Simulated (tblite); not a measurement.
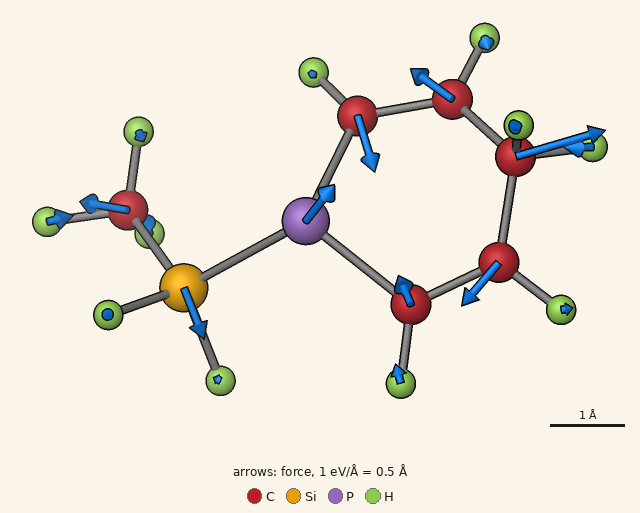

Starting geometry of C₆H₁₁PSi with the computed forces as blue arrows. Style: ball-and-stick. Shown at a tilt.

Computed with GFN2-xTB geometry optimisation, gas phase in tblite 0.8.0. 

Question: Is this structure relaxed? If not, where do the atoms go?

Answer: It isn't relaxed: the largest force vector, on a C atom, is 2.60 eV/Å. The final displacements have little in common with the starting forces (cosine between the two patterns 0.13). After 161 geometry steps the energy has fallen by 70.4 kJ/mol. The atom that moves furthest after the best rigid fit is an H atom (1.27 Å). Largest moves by element: H 1.27 Å, C 0.60 Å, Si 0.47 Å, P 0.43 Å. Near-neighbour distances that change, for instance: P–Si 2.174 → 2.252 Å, C–P 1.866 → 1.804 Å, C–Si 1.850 → 1.900 Å, C–H 1.139 → 1.094 Å. Among the angles between lasting bonds that change: Si–P–C 112.7° → 97.9°, Si–P–C 111.7° → 99.3°, P–C–C 114.8° → 124.3°. Among other motions, torsion angles change about P–Si by about 45°, C–Si by about 30°.

The GFN2-xTB geometry optimisation behind this (19 atoms in its input) took 1.4 s of wall time on one thread of Arm Neoverse V1, with a peak memory of 0.18 GiB. The host was shared with other jobs, which can slow a run.
